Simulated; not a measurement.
YSc₃: geometry relaxation (part 1 of 2)

System: YSc₃ (4 atoms in the cell).
Method: DFT PBE, scalar-relativistic, plane waves, PAW, no spin polarisation.

The structure was built on a prototype by a generator; it need not be a known phase. It belongs to a series of runs on one base structure; here: TiAl3 (D0_22) type (I4/mmm, No. 139).

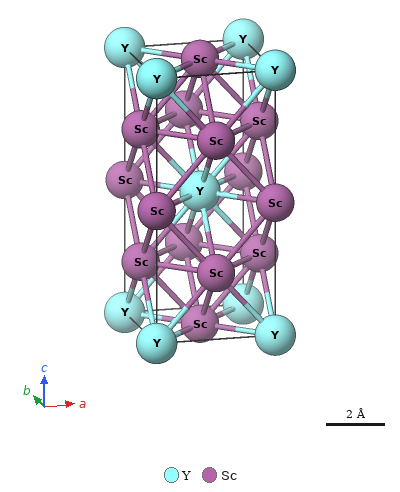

Fig. 1: The starting structure (ball-and-stick view of the cell 2 times as large as that of the calculation, set on its symmetry axes, seen slightly off an axis). Near neighbours in the crystal (not all of them lie inside the picture): Y has 12 Sc at 3.00 to 3.18 Å; Sc has 8 Sc at 3.00 to 3.18 Å and 4 Y at 3.00 to 3.18 Å.

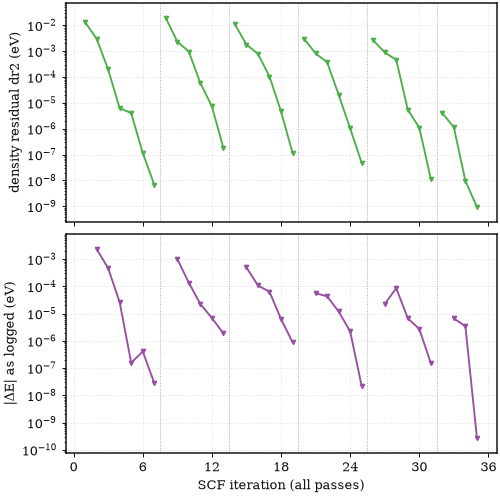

Fig. 2: Convergence of the self-consistent field: density residual dr2 and size of the energy change against the SCF iteration. The dotted lines part the SCF passes of the relaxation: geometry steps, rejected trials and re-solves on a re-selected basis. The 6 passes take 4 to 7 iterations each, 35 in all.

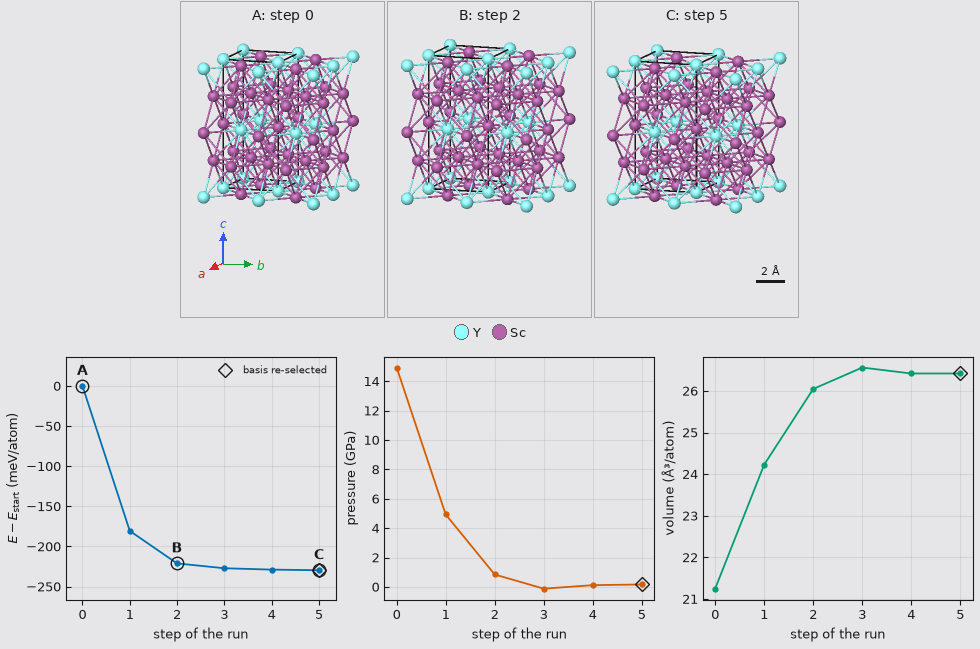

Fig. 3: Frames of the relaxation (ball-and-stick view of the cell 2 times as large as that of the calculation, set on its symmetry axes, repeated 2 × 2 × 1, seen slightly off an axis) above the curves, on which the letters mark them (the first geometry is step 0 here and step 1 in the log).

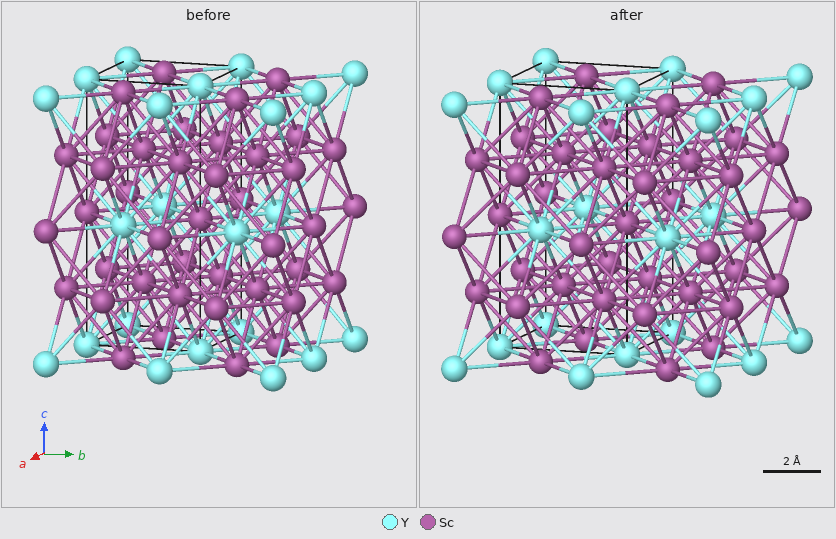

Fig. 4: Before (left) and after (right) the relaxation, at one scale (ball-and-stick view of the cell 2 times as large as that of the calculation, set on its symmetry axes, repeated 2 × 2 × 1, seen slightly off an axis). The atoms keep their places relative to the cell (all moves are under 0.005 Å). The volume changes by +24.3 %, with a = b 4.238 → 4.738 Å (+11.8 %), c 9.466 → 9.413 Å (−0.6 %). Distances before and after: Y1–Sc2 2.997 → 3.351 Å, Sc3–Sc4 2.997 → 3.351 Å, Y1–Sc3 3.176 → 3.339 Å, Sc2–Sc3 3.176 → 3.339 Å. The space group stays I4/mmm (No. 139). Over 4 geometry steps the energy falls by 229 meV per atom. All forces vanish by symmetry, so only the cell relaxes. Pressure: 14.93 GPa at the start and 0.16 GPa at the end. A last SCF at the same geometry on a re-selected plane-wave basis shifts the energy by −0.8 meV per atom. (Atoms are counted from 1 in the order of the input.)

The input and output of the run follow.

## Input
```yaml
crystal:
  lattice:
    - [-2.1188492409, 2.1188492409, 4.7330138887]
    - [2.1188492409, -2.1188492409, 4.7330138887]
    - [2.1188492409, 2.1188492409, -4.7330138887]
  atoms:
    - { symbol: "Y", position: [0.0, 0.0, 0.0] }
    - { symbol: Sc, position: [0.5, 0.5, 0.0] }
    - { symbol: Sc, position: [0.25, 0.75, 0.5] }
    - { symbol: Sc, position: [0.75, 0.25, 0.5] }
basis:
  ecutwfc: 420
kpoints:
  mp_grid: { grid: [6, 6, 6] }
hamiltonian:
  xc: pbe
scf:
  occupations: { method: gaussian, width: 0.1 }
  lower_state_search: "off"
output:
  forces: true
  stress: true
  eigenvalues: true
relax:
  adjacent_minimum: "off"
  f_tol: 0.04
  max_steps: 70
  cell: { stress_tol: 0.4 }
```

Launch command:
```bash
dft run input.yaml --threads 1 --pin off --max-ram 2560MiB --backend cpu --events-out ev --progress --plain --runs-dir out
```

## Output
```
Engine: dft, aarch64-unknown-linux-gnu
Pseudopotentials: kind: paw
Pseudopotential: Y, paw, valence charge 11, recommended cutoff 420 eV (normal), Y.paw
Pseudopotential: Sc, paw, valence charge 11, recommended cutoff 420 eV (normal), Sc.paw
Functional definition: PBE
  parameter kappa = 0.804
  parameter beta = 0.06672455060314922
  exchange = pbe_x(kappa = kappa, mu = beta*pi^2/3)
  correlation = pbe_c(beta = beta)
Crystal: 4 atoms, lattice volume = 84.996 Å³
Basis set: ecut = 420 eV, 1671 PW (Γ), exchange–correlation on 80×80×80 points (8 copies of the dense FFT grid, shifted against one another)
Bands: 27, of which v1, the nominal top of the filled ones, is band 22 counted from 1 (21 counted from 0)
Symmetry: 16 space group operations
Space group: I4/mmm (ITA 139), of the structure as read, at distance tolerance 4.4e-5 Å
k-points: 30 of 216
Non-local potential: Y, projectors of the file, l = 0: 3, l = 1: 2, l = 2: 2, l = 3: 1
Non-local potential: Sc, projectors of the file, l = 0: 3, l = 1: 2, l = 2: 3, l = 3: 1
PAW form: soft (Blöchl's): semilocal exchange-correlation on the pseudo side does not see the compensation charge
PAW one-centre angular grid: Y, 590 points (default); XC on 64 Gauss nodes
PAW one-centre angular grid: Sc, 590 points (default); XC on 64 Gauss nodes
Initial density: superposition of atomic densities (neutral atoms: chi_scale 0, normalization atom), corrected by the library's trained network
Initial wavefunctions: pseudopotential atomic-orbital guess
Functional: x = pbe(κ = 0.804, μ = 0.2195149727645171), c = pbe(β = 0.06672455060314922)
SCF iter   1: F=—  HF=-10254.942004 eV  |F-HF|=—  |Δ(HF+E_count)|=         —  Δρ=2.93e-3  dr2=1.31e-2  ethr=1.77e-3  ⟨swp⟩=4.8  Hψ=3321  notcnv=0
preconditioner: auto → Kerker (q_TF=auto, 2.445 Å⁻¹)  [metal: Δε(μ)=0.025 eV  Ē_g=2.278 eV  σ=0.100 eV  W_gap=0.14  n_scr=14 (ndim 8)  ℏωp=14.0 eV  f_vac=0.000  D(μ)=5.32/eV (n_scr^D=44)]
SCF iter   2: F=—  HF=-10254.939636 eV  |F-HF|=—  |Δ(HF+E_count)|=   2.37e-3  Δρ=1.54e-3  dr2=3.04e-3  ethr=2.98e-5  ⟨swp⟩=1.1  Hψ=1061  notcnv=0
SCF iter   3: F=—  HF=-10254.939171 eV  |F-HF|=—  |Δ(HF+E_count)|=   4.65e-4  Δρ=3.80e-4  dr2=1.96e-4  ethr=6.91e-6  ⟨swp⟩=2.0  Hψ=954  notcnv=0
SCF iter   4: F=—  HF=-10254.939145 eV  |F-HF|=—  |Δ(HF+E_count)|=   2.64e-5  Δρ=8.18e-5  dr2=6.21e-6  ethr=4.45e-7  ⟨swp⟩=2.0  Hψ=951  notcnv=0
SCF iter   5: F=—  HF=-10254.939144 eV  |F-HF|=—  |Δ(HF+E_count)|=   1.56e-7  Δρ=4.92e-5  dr2=4.04e-6  ethr=1.41e-8  ⟨swp⟩=2.6  Hψ=1380  notcnv=0
SCF iter   6: F=—  HF=-10254.939144 eV  |F-HF|=—  |Δ(HF+E_count)|=   4.07e-7  Δρ=1.30e-5  dr2=1.17e-7  ethr=9.19e-9  ⟨swp⟩=2.0  Hψ=951  notcnv=0
SCF iter   7: F=-10254.939144 eV  HF=-10254.939144 eV  |F-HF|=6.33e-10  |Δ(HF+E_count)|=   2.86e-8  Δρ=2.92e-6  dr2=6.91e-9  ethr=2.27e-10  ⟨swp⟩=4.2  Hψ=2384  notcnv=0
SCF 1 converged in 7 iterations: F = -10254.939144 eV  dr2 = 6.91e-9
  greatest PAW one-centre occupation: 0.998 electrons in one spin orbital (limit 2), on the Sc atom at site 3 (counted from 0), in its partial waves of l = 0
relax step   1: F+E_penalty+E_count = -10254.93914402 eV  Δ(F+E_penalty+E_count) = +0.000e0 eV  max|allowed force component| = 1.735e-18 eV/Å  Δτ_max = 0.0000 Å  P = +14.933 GPa  Ω = 84.996 Å³  (7 SCF iters, dr2 threshold 1.00e-7 eV, accepted)
Crystal: 4 atoms, lattice volume = 96.914 Å³
Basis set: ecut = 420 eV, 1929 PW (Γ), exchange–correlation on 80×80×80 points (8 copies of the dense FFT grid, shifted against one another)
Initial density: handed on by an earlier stage of this run
Initial wavefunctions: those handed on with the density
iter 1 solved again at ethr=4.27e-5 eV; its pass at ethr=3.10e-3 eV (dr2=1.88e-2 eV) is discarded
SCF iter   1: F=—  HF=-10255.662360 eV  |F-HF|=—  |Δ(HF+E_count)|=         —  Δρ=2.84e-3  dr2=1.92e-2  ethr=4.27e-5  ⟨swp⟩=1.1  Hψ=4437  notcnv=0
preconditioner: auto → Kerker (q_TF=auto, 2.392 Å⁻¹)  [metal: Δε(μ)=0.020 eV  Ē_g=2.107 eV  σ=0.100 eV  W_gap=0.11  n_scr=30 (ndim 8)  ℏωp=13.1 eV  f_vac=0.000  D(μ)=5.65/eV (n_scr^D=60)]
SCF iter   2: F=—  HF=-10255.661342 eV  |F-HF|=—  |Δ(HF+E_count)|=   1.02e-3  Δρ=1.53e-3  dr2=2.35e-3  ethr=4.27e-5  ⟨swp⟩=2.0  Hψ=936  notcnv=0
SCF iter   3: F=—  HF=-10255.661479 eV  |F-HF|=—  |Δ(HF+E_count)|=   1.37e-4  Δρ=7.96e-4  dr2=9.63e-4  ethr=5.33e-6  ⟨swp⟩=2.0  Hψ=951  notcnv=0
SCF iter   4: F=—  HF=-10255.661501 eV  |F-HF|=—  |Δ(HF+E_count)|=   2.26e-5  Δρ=2.04e-4  dr2=5.85e-5  ethr=2.19e-6  ⟨swp⟩=2.0  Hψ=1380  notcnv=0
SCF iter   5: F=—  HF=-10255.661508 eV  |F-HF|=—  |Δ(HF+E_count)|=   6.93e-6  Δρ=8.80e-5  dr2=7.36e-6  ethr=1.33e-7  ⟨swp⟩=2.0  Hψ=959  notcnv=0
SCF iter   6: F=-10255.661510 eV  HF=-10255.661510 eV  |F-HF|=1.55e-8  |Δ(HF+E_count)|=   1.88e-6  Δρ=1.29e-5  dr2=1.82e-7  ethr=9.09e-10  ⟨swp⟩=3.5  Hψ=3250  notcnv=0
SCF 2 converged in 6 iterations: F = -10255.661510 eV  dr2 = 1.82e-7
relax step   2: F+E_penalty+E_count = -10255.66151004 eV  Δ(F+E_penalty+E_count) = -7.224e-1 eV  max|allowed force component| = 1.193e-18 eV/Å  Δτ_max = 0.0000 Å  P = +4.930 GPa  Ω = 96.914 Å³  energy of the carried Pulay correction = -1.611e-3 eV  (6 SCF iters, dr2 threshold 4.00e-7 eV, accepted)
Crystal: 4 atoms, lattice volume = 104.183 Å³
Basis set: ecut = 420 eV, 2057 PW (Γ), exchange–correlation on 80×80×80 points (8 copies of the dense FFT grid, shifted against one another)
iter 1 solved again at ethr=2.49e-5 eV; its pass at ethr=3.10e-3 eV (dr2=1.09e-2 eV) is discarded
SCF iter   1: F=—  HF=-10255.823958 eV  |F-HF|=—  |Δ(HF+E_count)|=         —  Δρ=2.27e-3  dr2=1.09e-2  ethr=2.49e-5  ⟨swp⟩=1.5  Hψ=4745  notcnv=0
preconditioner: auto → Kerker (q_TF=auto, 2.363 Å⁻¹)  [metal: Δε(μ)=0.024 eV  Ē_g=2.024 eV  σ=0.100 eV  W_gap=0.13  n_scr=30 (ndim 8)  ℏωp=12.6 eV  f_vac=0.000  D(μ)=7.00/eV (n_scr^D=76)]
SCF iter   2: F=—  HF=-10255.823460 eV  |F-HF|=—  |Δ(HF+E_count)|=   4.98e-4  Δρ=1.31e-3  dr2=1.79e-3  ethr=2.48e-5  ⟨swp⟩=2.0  Hψ=943  notcnv=0
SCF iter   3: F=—  HF=-10255.823568 eV  |F-HF|=—  |Δ(HF+E_count)|=   1.08e-4  Δρ=7.68e-4  dr2=7.86e-4  ethr=4.06e-6  ⟨swp⟩=2.0  Hψ=964  notcnv=0
SCF iter   4: F=—  HF=-10255.823631 eV  |F-HF|=—  |Δ(HF+E_count)|=   6.34e-5  Δρ=2.54e-4  dr2=1.04e-4  ethr=1.79e-6  ⟨swp⟩=2.0  Hψ=966  notcnv=0
SCF iter   5: F=—  HF=-10255.823625 eV  |F-HF|=—  |Δ(HF+E_count)|=   6.33e-6  Δρ=6.86e-5  dr2=4.71e-6  ethr=2.36e-7  ⟨swp⟩=2.0  Hψ=1008  notcnv=0
SCF iter   6: F=-10255.823626 eV  HF=-10255.823626 eV  |F-HF|=2.71e-8  |Δ(HF+E_count)|=   8.90e-7  Δρ=1.07e-5  dr2=1.17e-7  ethr=9.09e-10  ⟨swp⟩=2.4  Hψ=3139  notcnv=0
SCF 3 converged in 6 iterations: F = -10255.823626 eV  dr2 = 1.17e-7
relax step   3: F+E_penalty+E_count = -10255.82362598 eV  Δ(F+E_penalty+E_count) = -1.621e-1 eV  max|allowed force component| = 1.084e-18 eV/Å  Δτ_max = 0.0000 Å  P = +0.845 GPa  Ω = 104.183 Å³  energy of the carried Pulay correction = -2.439e-3 eV  (6 SCF iters, dr2 threshold 4.00e-7 eV, accepted)
Crystal: 4 atoms, lattice volume = 106.241 Å³
Basis set: ecut = 420 eV, 2073 PW (Γ), exchange–correlation on 80×80×80 points (8 copies of the dense FFT grid, shifted against one another)
iter 1 solved again at ethr=6.96e-6 eV; its pass at ethr=3.10e-3 eV (dr2=3.06e-3 eV) is discarded
```

Run time: the PBE cell relaxation behind this (4 atoms in its input) needed 27 s on one thread of Arm Neoverse V2, with a peak memory of 0.41 GiB. The host was shared, and the program was a development build.
